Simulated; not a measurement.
# CuPd: band edges up the ladder, part 2 of 3

Aim: the gap, band edges and levels at named points of CuPd.

DFT PBEsol, scalar-relativistic, plane waves, PAW. The steps go on from the part before.

## Step 4: The relaxation

input.yaml

```yaml
crystal:
  lattice:
    - [-3.776569484, -3.776569484, 3.6788888157]
    - [3.776569484, 3.776569484, 3.6788888157]
    - [-3.7703680887, 3.7703680887, -3.6788888157]
  atoms:
    - { symbol: Pd, position: [-0.007113428, 0.0006314638, -0.0037800819] }
    - { symbol: Cu, position: [0.2525713926, -0.0006064417, 0.7488938974] }
    - { symbol: Cu, position: [0.0004996609, 0.2536774952, 0.7511061026] }
    - { symbol: Pd, position: [0.5156243528, 0.0156243528, 0.5127367281] }
    - { symbol: Pd, position: [0.2466666539, 0.2544115457, 0.5037800819] }
    - { symbol: Cu, position: [-0.0100316249, 0.4899683751, 0.4975793435] }
    - { symbol: Cu, position: [0.7494027887, 0.0035152984, 0.25] }
    - { symbol: Cu, position: [0.5035152984, 0.2494027887, 0.25] }
    - { symbol: Pd, position: [0.2451316709, 0.5003425152, 0.25] }
    - { symbol: Pd, position: [0.0003425152, 0.7451316709, 0.25] }
    - { symbol: Cu, position: [0.7423890317, 0.2423890317, 0.0024206565] }
    - { symbol: Pd, position: [0.5006314638, 0.492886572, -0.0037800819] }
    - { symbol: Pd, position: [0.2528876247, 0.7528876247, -0.0127367281] }
    - { symbol: Cu, position: [0.7536774952, 0.5004996609, 0.7511061026] }
    - { symbol: Cu, position: [0.4993935583, 0.7525713926, 0.7488938974] }
    - { symbol: Pd, position: [0.7544115457, 0.7466666539, 0.5037800819] }
basis:
  ecutwfc: 420
kpoints:
  mp_grid: { grid: [8, 8, 8] }
hamiltonian:
  xc: pbesol
scf:
  occupations: { method: gaussian, width: 0.1 }
output:
  forces: true
  stress: true
  eigenvalues: true
  write_density: true
  write_potential: true
  elf: true
  volumetric_format: npy
relax:
  adjacent_minimum: "off"
  f_tol: 0.005
  max_steps: 80
  cell: { stress_tol: 0.05 }
```

Run with:

```
> dft run input.yaml --threads 4 --pin off --max-ram 10240MiB --backend cpu --events-out ev --progress --plain --runs-dir out
```

The program printed:

```text
Warning: RAYON_NUM_THREADS=4 ignored (pool sized by the plan → 4); use --threads N
Engine: dft, x86_64-unknown-linux-gnu
Pseudopotentials: kind: paw
Pseudopotential: Pd, paw, valence charge 18, recommended cutoff 420 eV (normal), Pd.paw
Pseudopotential: Cu, paw, valence charge 19, recommended cutoff 420 eV (normal), Cu.paw
Functional definition: PBEsol
  exchange = pbesol_x
  correlation = pbesol_c
Crystal: 16 atoms, lattice volume = 209.536 Å³
Basis set: ecut = 420 eV, 4101 PW (Γ), exchange–correlation on 90×90×90 points (8 copies of the dense FFT grid, shifted against one another)
Bands: 178, of which v1, the nominal top of the filled ones, is band 148 counted from 1 (147 counted from 0)
Symmetry: 4 space group operations
Space group: Fmm2 (ITA 42), of the structure as read, at distance tolerance 5.9e-5 Å
k-points: 95 of 512 (time reversal used)
Non-local potential: Pd, projectors of the file, l = 0: 2, l = 1: 2, l = 2: 2, l = 3: 1
Non-local potential: Cu, projectors of the file, l = 0: 3, l = 1: 2, l = 2: 3, l = 3: 1
PAW form: soft (Blöchl's): semilocal exchange-correlation on the pseudo side does not see the compensation charge
PAW frozen core: Pd, regenerated for the run's functional, and the local potential with it (the file was generated under x = pbe(κ = 0.804, μ = 0.2195149727645171), c = pbe(β = 0.06672455060314922))
PAW frozen core: Cu, regenerated for the run's functional, and the local potential with it (the file was generated under x = pbe(κ = 0.804, μ = 0.2195149727645171), c = pbe(β = 0.06672455060314922))
PAW one-centre angular grid: Pd, 590 points (default); XC on 64 Gauss nodes
PAW one-centre angular grid: Cu, 590 points (default); XC on 64 Gauss nodes
Initial density: superposition of atomic densities (neutral atoms: chi_scale 0, normalization atom), corrected by the library's trained network
Initial wavefunctions: pseudopotential atomic-orbital guess
Functional: x = pbesol(κ = 0.804, μ = 0.12345679012345678), c = pbesol(β = 0.046)
SCF iter   1: F=—  HF=-107964.663803 eV  |F-HF|=—  |Δ(HF+E_count)|=         —  Δρ=1.56e-2  dr2=3.64e-1  ethr=1.77e-3  ⟨swp⟩=5.0  Hψ=59465  notcnv=0  defer=1204
preconditioner: auto → Kerker (q_TF=auto, 2.890 Å⁻¹)  [metal: Δε(μ)=0.001 eV  Ē_g=9.432 eV  σ=0.100 eV  W_gap=0.00  n_scr=78 (ndim 8)  ℏωp=33.2 eV  f_vac=0.000  D(μ)=9.79/eV (n_scr^D=82)]
SCF iter   2: F=—  HF=-107964.589177 eV  |F-HF|=—  |Δ(HF+E_count)|=   7.46e-2  Δρ=4.32e-3  dr2=5.74e-2  ethr=1.23e-4  ⟨swp⟩=2.5  Hψ=29326  notcnv=0  defer=2055
SCF iter   3: F=—  HF=-107964.580762 eV  |F-HF|=—  |Δ(HF+E_count)|=   8.42e-3  Δρ=2.01e-3  dr2=1.12e-2  ethr=1.94e-5  ⟨swp⟩=1.6  Hψ=16542  notcnv=0  defer=2055
SCF iter   4: F=—  HF=-107964.578706 eV  |F-HF|=—  |Δ(HF+E_count)|=   2.06e-3  Δρ=4.46e-4  dr2=1.04e-3  ethr=3.79e-6  ⟨swp⟩=2.0  Hψ=19782  notcnv=0  defer=2055
SCF iter   5: F=—  HF=-107964.578640 eV  |F-HF|=—  |Δ(HF+E_count)|=   6.57e-5  Δρ=2.67e-4  dr2=2.11e-4  ethr=3.50e-7  ⟨swp⟩=2.0  Hψ=22681  notcnv=0  defer=2055
SCF iter   6: F=—  HF=-107964.578618 eV  |F-HF|=—  |Δ(HF+E_count)|=   2.26e-5  Δρ=2.59e-4  dr2=1.27e-4  ethr=7.11e-8  ⟨swp⟩=2.0  Hψ=28778  notcnv=0  defer=2055
SCF iter   7: F=—  HF=-107964.578605 eV  |F-HF|=—  |Δ(HF+E_count)|=   1.28e-5  Δρ=3.29e-5  dr2=4.74e-6  ethr=4.30e-8  ⟨swp⟩=2.0  Hψ=20711  notcnv=0  defer=2055
SCF iter   8: F=—  HF=-107964.578869 eV  |F-HF|=—  |Δ(HF+E_count)|=   2.64e-4  Δρ=1.70e-5  dr2=7.08e-7  ethr=1.60e-9  ⟨swp⟩=2.1  Hψ=28437  notcnv=0  defer=2055
SCF iter   9: F=-107964.578869 eV  HF=-107964.578869 eV  |F-HF|=8.56e-8  |Δ(HF+E_count)|=   1.16e-7  Δρ=6.22e-6  dr2=7.77e-8  ethr=3.38e-11  ⟨swp⟩=10.6  Hψ=125256  notcnv=0
SCF 1 converged in 9 iterations: F = -107964.578869 eV  dr2 = 7.77e-8
relax step   1: F+E_penalty+E_count = -107964.57886879 eV  Δ(F+E_penalty+E_count) = +0.000e0 eV  max|allowed force component| = 2.098e-2 eV/Å  Δτ_max = 0.0000 Å  P = -0.272 GPa  Ω = 209.536 Å³  (9 SCF iters, dr2 threshold 1.00e-7 eV, accepted)
[... 13 lines left out ...]
relax step   2: F+E_penalty+E_count = -107964.57965755 eV  Δ(F+E_penalty+E_count) = -7.888e-4 eV  max|allowed force component| = 1.167e-2 eV/Å  Δτ_max = 0.0017 Å  P = +0.019 GPa  Ω = 209.203 Å³  energy of the carried Pulay correction = +1.621e-4 eV  (6 SCF iters, dr2 threshold 4.94e-7 eV, accepted)
[... 11 lines left out ...]
relax step   3: F+E_penalty+E_count = -107964.57982965 eV  Δ(F+E_penalty+E_count) = -1.721e-4 eV  max|allowed force component| = 4.968e-3 eV/Å  Δτ_max = 0.0019 Å  P = +0.031 GPa  Ω = 209.190 Å³  energy of the carried Pulay correction = +1.686e-4 eV  (7 SCF iters, dr2 threshold 1.01e-8 eV, accepted)
[... 11 lines left out ...]
relax step   4: F+E_penalty+E_count = -107964.57988884 eV  Δ(F+E_penalty+E_count) = -5.919e-5 eV  max|allowed force component| = 7.721e-4 eV/Å  Δτ_max = 0.0022 Å  P = -0.001 GPa  Ω = 209.227 Å³  energy of the carried Pulay correction = +1.503e-4 eV  (7 SCF iters, dr2 threshold 1.12e-8 eV, accepted)
[... 16 lines left out ...]
relax step   5: F+E_penalty+E_count = -107964.57976033 eV  Δ(F+E_penalty+E_count) = +1.285e-4 eV  max|allowed force component| = 7.768e-4 eV/Å  Δτ_max = 0.0000 Å  P = -0.001 GPa  Ω = 209.227 Å³  stress off target by 1.04e-2 GPa  SCF on the basis re-selected at this cell (its energy is not comparable with the rows above)  (8 SCF iters)
basis re-selected at this cell: Δ(F+E_penalty+E_count) = +1.285e-4 eV, ΔP = +0.001 GPa vs the last step (what re-selecting the basis moved, of the pressure what is left beyond the Pulay correction that the steps carried, after the strain that the cell walked since its last selection, with what the two solves' SCF thresholds leave and, on support functions, any second-order correction that the steps lacked; it is no measure of the basis error at this ecutwfc). This SCF's stress stands 1.04e-2 GPa from its target on what of the cell is left free (relax.cell.stress_tol is 5.00e-2 GPa) and its largest allowed force component is 7.77e-4 eV/Å (relax.f_tol is 5.00e-3 eV/Å): within both
SCF converged after 8 iterations
Free energy (F): -107964.579760 eV
Harris-Foulkes:  -107964.579760 eV  (|F-HF|=0.00e0)
Internal energy: -107964.532889 eV  (E = F + TS)
E sigma→0 (E₀):  -107964.556325 eV
Entropy (-TS):   -0.046871 eV (-2.929 meV/atom)
Fermi energy:    18.507991 eV
--- Per-component energies (eV) ---
  E_band       = -3806.080483
  E_kinetic    = 6520.545087
  E_local      = -46756.787018  (includes V_loc(G=0)·N_el)
  E_nonlocal   = 4899.843495
  E_hartree    = 20201.074363
  E_xc         = -2056.123782
  E_vxc        = -2615.803438  (∫ρ·V_xc dr)
  E_paw        = -42502.406651  (= ΣΔE_a)
  E_vpaw       = -6256.030796  (= ΣTr[D̂ρ^β])
  E_aug_tail   = 0.003449  (compensation charges beyond the density's cutoff)
  E_ewald      = -48274.751641
  E_core_change = 4.069810  (= ΣΔE_core)
  E_smearing   = -0.046871  (= −TS)
  E_closure    = -0.000000  (closes the sum)
  Σ components = -107964.579760   (vs F -107964.579760, Δ=0.00e0)
--- Forces (eV/Å), atoms counted from 1 ---
  atom   1  Pd    -0.00016742     0.00006849    -0.00015874
  atom   2  Cu     0.00006342     0.00071361     0.00061163
  atom   3  Cu    -0.00006342    -0.00071361     0.00061163
  atom   4  Pd    -0.00026363     0.00026363    -0.00077676
  atom   5  Pd     0.00006849    -0.00016742    -0.00015874
  atom   6  Cu    -0.00053972     0.00053972    -0.00030939
  atom   7  Cu     0.00014282     0.00014282     0.00015977
  atom   8  Cu    -0.00014282    -0.00014282     0.00015977
  atom   9  Pd    -0.00068464    -0.00068464     0.00002058
  atom  10  Pd     0.00068464     0.00068464     0.00002058
  atom  11  Cu     0.00053972    -0.00053972    -0.00030939
  atom  12  Pd    -0.00006849     0.00016742    -0.00015874
  atom  13  Pd     0.00026363    -0.00026363    -0.00077676
  atom  14  Cu     0.00071361     0.00006342     0.00061163
  atom  15  Cu    -0.00071361    -0.00006342     0.00061163
  atom  16  Pd     0.00016742    -0.00006849    -0.00015874
  max |Σ_I F_I| component: 1.77e-8 eV/Å
--- Stress (GPa, compression-positive) ---
       -0.006284       0.003323      -0.000000
        0.003323      -0.006284      -0.000000
       -0.000000      -0.000000       0.010352
  P = ⅓ Tr σ = -0.0007 GPa (-0.007 kbar)
--- Band table (eV; the first three rows and the last of 95) ---
  k-point 0: bands = ["-93.2080", "-93.2048", "-93.2030", "-93.2027", "-93.1947", "-93.1941", "-93.1937", "-93.1926", "-65.5888", "-65.5652", "-65.4811", "-65.4722", "-65.4665", "-65.4612", "-65.4554", "-65.4447", "-50.7630", "-50.7569", "-50.7554", "-50.7532", "-50.7468", "-50.7423", "-50.7378", "-50.7360", "-50.7353", "-50.7348", "-50.7339", "-50.7301", "-50.7261", "-50.7253", "-50.7240", "-50.7180", "-50.7157", "-50.7136", "-50.7135", "-50.7126", "-50.7064", "-50.7025", "-50.7007", "-50.7004", "-31.5160", "-31.4408", "-31.4115", "-31.3961", "-31.3739", "-31.3620", "-31.3553", "-31.2979", "-31.2851", "-31.2673", "-31.2457", "-31.2372", "-31.2152", "-31.2029", "-31.1968", "-31.1872", "-31.1739", "-31.1593", "-31.1507", "-31.1460", "-31.1400", "-31.1239", "-31.1187", "-31.0973", "10.2594", "13.0740", "13.3304", "13.5214", "13.5604", "13.6127", "13.6334", "13.8322", "14.0090", "14.0755", "14.0871", "14.1250", "14.2167", "14.4913", "14.4970", "14.5377", "14.7374", "14.7646", "14.8175", "14.9635", "14.9685", "14.9724", "15.0609", "15.0823", "15.1534", "15.1744", "15.1805", "15.2149", "15.2206", "15.2228", "15.3059", "15.4092", "15.4451", "15.4647", "15.5010", "15.5191", "15.5300", "15.5641", "15.5753", "15.6027", "15.6030", "15.7729", "15.8291", "15.8842", "15.8996", "16.0166", "16.4304", "16.4441", "16.4765", "16.4788", "16.4882", "16.4905", "16.5374", "16.5745", "16.5889", "16.5914", "16.6890", "16.7279", "16.7691", "16.7932", "16.8414", "16.8820", "16.9110", "16.9408", "16.9846", "17.0094", "17.0339", "17.0725", "17.1225", "17.1692", "17.2081", "17.2431", "17.6529", "17.7224", "17.9788", "18.0500", "18.1014", "18.1484", "18.1833", "18.2196", "18.5354", "19.1321", "19.3269", "19.7605", "19.7927", "19.8880", "19.8935", "19.8990", "19.9706", "20.0999", "20.1174", "20.3449", "20.5020", "20.9049", "20.9422", "21.4164", "27.2442", "27.5644", "28.0161", "28.8844", "28.9084", "28.9827", "29.0639", "29.3271", "29.4928", "29.5997", "29.6108", "29.8102", "29.8718", "30.1173", "30.1295", "30.4444", "30.4475", "30.5909"]
[... 3 lines left out ...]
--- Relaxed structure (4 steps of the walk, 4 accepted, 1 SCFs on fresh bases) ---
  F+E_penalty+E_count = -107964.57976033 eV   max|allowed force component| = 7.768e-4 eV/Å   (the final SCF, on the basis selected at the relaxed cell)
  cell:  # Å, volume = 209.2272 Å³
    - [-3.7683933998967847, -3.7683933998967847, 3.6822171544947078]
    - [3.7683933998967847, 3.7683933998967847, 3.6822171544947078]
    - [-3.769577043740993, 3.769577043740993, -3.6822171544947078]
  atoms:
    - { symbol: Pd, position: [-0.007227365302058228, 0.0009861084611176288, -0.0038002141074872597] }
    - { symbol: Cu, position: [0.25254354680470803, -0.0008477482311837481, 0.7490471745080494] }
    - { symbol: Cu, position: [0.00010507726076705581, 0.2534963722966588, 0.7509528254919509] }
    - { symbol: Pd, position: [0.5154544139904306, 0.015454413990430517, 0.5131467600253452] }
    - { symbol: Pd, position: [0.24657284880542912, 0.2547863225686049, 0.5038002141074873] }
    - { symbol: Cu, position: [-0.009777254841865559, 0.4902227451581346, 0.49689336221794445] }
    - { symbol: Cu, position: [0.748884569169751, 0.0033534472735525234, 0.24999999999999997] }
    - { symbol: Cu, position: [0.5033534472735526, 0.24888456916975102, 0.25] }
    - { symbol: Pd, position: [0.2456169820821096, 0.5004156426567035, 0.25] }
    - { symbol: Pd, position: [0.0004156426567034077, 0.7456169820821096, 0.24999999999999992] }
    - { symbol: Cu, position: [0.7433293829401899, 0.24332938294019, 0.0031066377820555824] }
    - { symbol: Pd, position: [0.5009861084611177, 0.49277263469794186, -0.0038002141074872592] }
    - { symbol: Pd, position: [0.2523076539650855, 0.7523076539650855, -0.013146760025344956] }
    - { symbol: Cu, position: [0.753496372296659, 0.5001050772607671, 0.7509528254919509] }
    - { symbol: Cu, position: [0.4991522517688162, 0.7525435468047081, 0.7490471745080494] }
    - { symbol: Pd, position: [0.7547863225686049, 0.7465728488054291, 0.5038002141074873] }
```

It took 9.1 min on 4 threads of Intel Xeon Platinum 8375C at 2.90GHz (Ice Lake), shared host; peak memory 2.9 GiB.

Step by step:

| step | energy from step 1 (eV/cell) | largest force component (eV/Å) | pressure (GPa) | volume (Å³) |
| --- | --- | --- | --- | --- |
| 1 | 0.0000 | 0.0210 | -0.27 | 209.54 |
| 2 | -0.0008 | 0.0117 | 0.02 | 209.20 |
| 3 | -0.0010 | 0.0050 | 0.03 | 209.19 |
| 4 | -0.0010 | 0.0008 | 0.00 | 209.23 |
| 5 | -0.0009 | 0.0008 | 0.00 | 209.23 |

Step 1 is the start. Step 5 repeats the geometry before it on a plane-wave basis chosen anew for that cell, so its energy need not be comparable with the rows above.

|  | before | after | change |
| --- | --- | --- | --- |
| a (Å) | 6.485 | 6.478 | -0.1 % |
| b (Å) | 6.485 | 6.478 | -0.1 % |
| c (Å) | 6.478 | 6.479 | 0.0 % |
| α (°) | 108.79 | 108.85 | +0.1 % |
| β (°) | 108.79 | 108.85 | +0.1 % |
| γ (°) | 110.88 | 110.72 | -0.1 % |
| volume (Å³/atom) | 13.10 | 13.08 | -0.1 % |
| shortest distance (Å) | 2.556 | 2.554 | -0.1 % |
| space group (0.01 Å) | Fmm2 | Fmm2 | same |

The run keeps the 4 symmetry operations of the start, so it could not have lowered the symmetry.

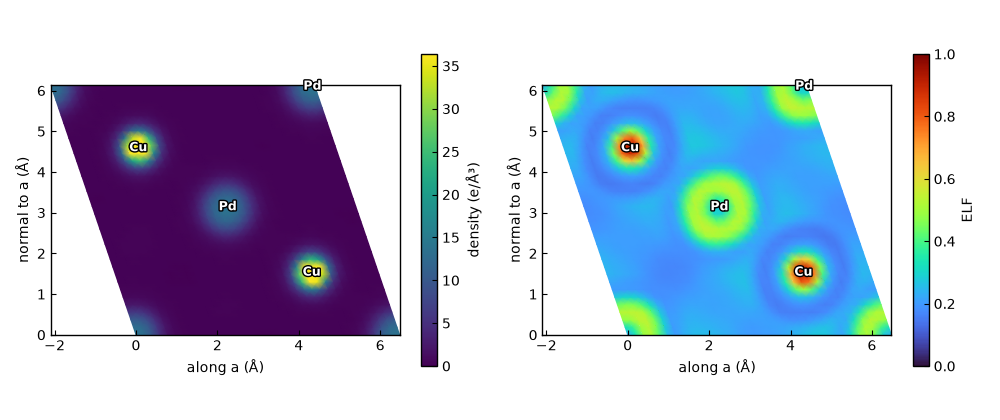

Density (left) and ELF (right) in a lattice plane of the grid's cell (edges 6.48 and 6.48 Å, at 0.001 of the third edge), which holds Pd and Cu. Only atoms in the plane are labelled; the density scale stops at 36.39 e/Å³. Both are smooth fields of the valence electrons: close to the nuclei they are not physical.

(Continued in part 3 of 3.)
